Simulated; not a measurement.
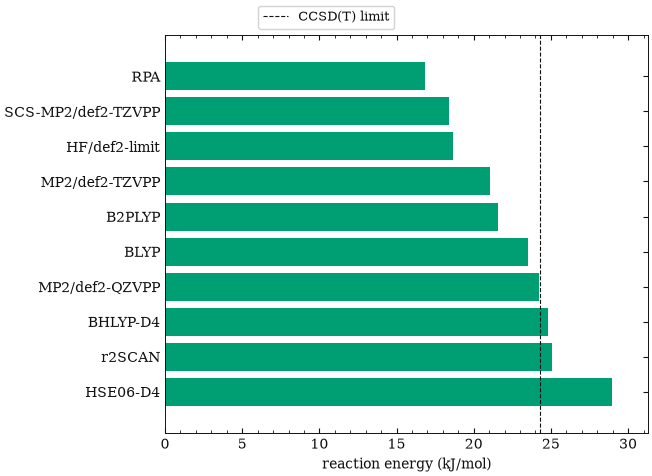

Electronic reaction energy of GeClF₃ ([F][Ge]([F])([F])[Cl]) + H₂O (O) → GeHOF₃ ([OH][Ge]([F])([F])[F]) + HCl (Cl) (SMILES in brackets) at several levels (functionals in def2-TZVPP unless a basis is named), isolated molecules at PBE0-D4 triple-zeta geometries, minima by their frequencies, no zero-point or thermal terms. The line is frozen-core CCSD(T) at the basis limit (MP2 extrapolated from triple and quadruple zeta, plus CCSD(T) less MP2 in a smaller set). RPA and B2PLYP hold a correlation term that converges slowly with the basis, so part of the distance to the limit is basis error. No dispersion term is added to B2PLYP, BLYP and r2SCAN. The distance of SCS-MP2/def2-TZVPP, MP2/def2-TZVPP and MP2/def2-QZVPP to the limit includes basis error. The limit lies 5.5 kJ/mol from CCSD(T)/def2-TZVPP, so the line itself is uncertain by a part of that.

What range do the values span, the line included?

Answer. From 16.8 kJ/mol (RPA) to 29.0 kJ/mol (HSE06-D4).

Give the values.

Answer.
```tsv
level	kJ/mol	less CCSD(T) limit
RPA	16.8	−7.4
SCS-MP2/def2-TZVPP	18.4	−5.9
HF/def2-limit	18.7	−5.6
MP2/def2-TZVPP	21.1	−3.2
B2PLYP	21.6	−2.7
BLYP	23.5	−0.7
MP2/def2-QZVPP	24.2	−0.1
BHLYP-D4	24.8	0.6
r2SCAN	25.0	0.8
HSE06-D4	29.0	4.7
CCSD(T) limit	24.3	0.0
```

Caveats: no scalar relativity up to krypton; outer-core shells are correlated without core-valence functions, which makes the correlated values less sure.
